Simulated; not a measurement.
**H2S (triplet): trial inputs and their diagnosis at distance H1–H2 along a hydrogen transfer = 0.834 Å**

1 input is run for H2S (triplet) as typed; the log has to tell whether the result can be used and what must change.

Computed with an electronic-structure code, Gaussian basis. Level: the settings change from run to run.

## (1) What is computed

The geometry derives from fragments relaxed apart (PBE0/def2-TZVP) and kept rigid, so it is no stationary point. A hydrogen atom is moved between rigid fragments.

3 atoms, charge 0, spin multiplicity 3.

Atoms are counted from 1 here; the program's logs count them from 0.

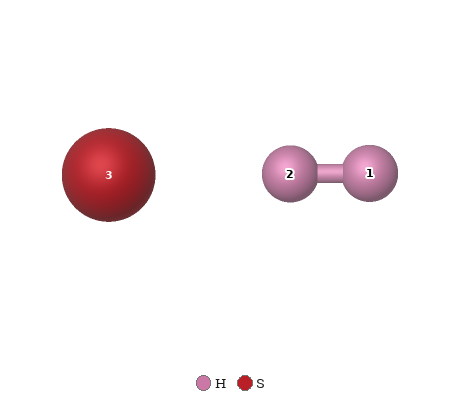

The structure; hydrogen pink, sulfur red; atoms are numbered from 1 in the order of the file.

As a file:

```
atom    x (Å)    y (Å)     z (Å)
  H1  0.00000  0.00000  -1.19400
  H2  0.00000  0.00000  -0.36000
  S3  0.00000  0.00000   1.55400
```

## (2) Input 1

Contents of in.yaml:

```yaml
crystal:
  periodic: [false, false, false]
  atoms:
    - {symbol: H, position_ang: [0.000000, 0.000000, -1.194000]}
    - {symbol: H, position_ang: [0.000000, 0.000000, -0.360000]}
    - {symbol: S, position_ang: [0.000000, 0.000000, 1.554000]}
basis:
  gaussian: {orbitals: "6-31G*"}
magnetization: {spin_polarized: true, initial_magnetization: 2}
hamiltonian: {xc: hf}
nroots: 3
output: {forces: true, orbitals: {seedname: orbitals}}
```

Command:

```console
> dft run in.yaml --threads 1 --pin off --events-out ev --progress --plain --max-ram 2393MiB
```

Log:

```text
Error: YAML parse error: error: line 11 column 1: unknown field `nroots`, expected one of crystal, accuracy, basis, kpoints, hamiltonian, magnetization, projection, total_charge, correlation, batch, efield, external_charges, scf, relax, neb, saddle, md, ramp, phonons, dielectric, real_time, elastic, magnetic_configurations, gw, evaluate, workflow, output, checkpoint, execution
  --> <input>:11:1
   |
 9 | magnetization: {spin_polarized: true, initial_magnetization: 2}
10 | hamiltonian: {xc: hf}
11 | nroots: 3
   | ^ unknown field `nroots`, expected one of crystal, accuracy, basis, kpoints, hamiltonian, magnetization, projection, total_charge, correlation, batch, efield, external_charges, scf, relax, neb, saddle, md, ramp, phonons, dielectric, real_time, elastic, magnetic_configurations, gw, evaluate, workflow, output, checkpoint, execution
12 | output: {forces: true, orbitals: {seedname: orbitals}}
   |
```

Wall time 0.03 s (1 thread of Arm Neoverse V1, shared host).

**Diagnosis.** The run was refused. The input holds a key that the program doesn't read here. Fix: remove it or spell it as the reference does.

## (3) How the runs ended

```
input      level    ended                                                     cause    time
    1  HF/6-31G*  refused  the input holds a key that the program doesn't read here  0.03 s
```

1 refused.
